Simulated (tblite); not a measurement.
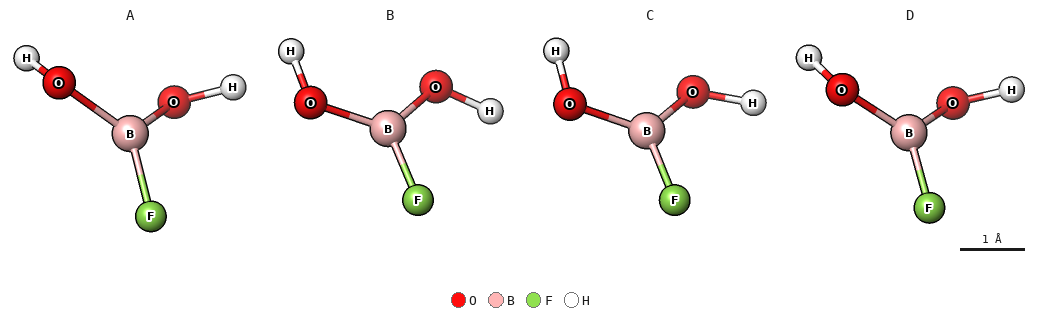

4 geometries from one relaxation of BH$_{2}$O$_{2}$F, in shuffled order. A ball-and-stick model, seen at a tilt.

Method: GFN2-xTB geometry optimisation, gas phase (tblite 0.8.0). 

Put them in the order of the run, from the start to the converged end.

Answer. A, D, C, B. They are steps 0, 4, 9, 26, at +126.6 kJ/mol, +41.7 kJ/mol, +8.73 kJ/mol relative to the last. After 26 geometry steps the energy has fallen by 126.6 kJ/mol. The largest move after the best rigid fit is that of an H atom, 0.41 Å. By element the largest moves are H 0.41 Å, O 0.39 Å, F 0.28 Å, B 0.09 Å. Some distances before and after: B–O 1.483 → 1.335 Å, B–F 1.455 → 1.339 Å, B–O 1.458 → 1.345 Å, H–O 0.984 → 0.957 Å. Bond angles that change, for instance: B–O–H 109.4° → 115.9°, B–O–H 109.2° → 115.1°, O–B–O 118.9° → 123.3°. Groups turn about B–O by about 70°, B–O by about 40°.

Time and hardware: the GFN2-xTB geometry optimisation behind this (6 atoms in its input) took 0.1 s of wall time on one thread of Arm Neoverse N1, with a peak memory of 0.18 GiB. The host was shared with other jobs, which can slow a run.
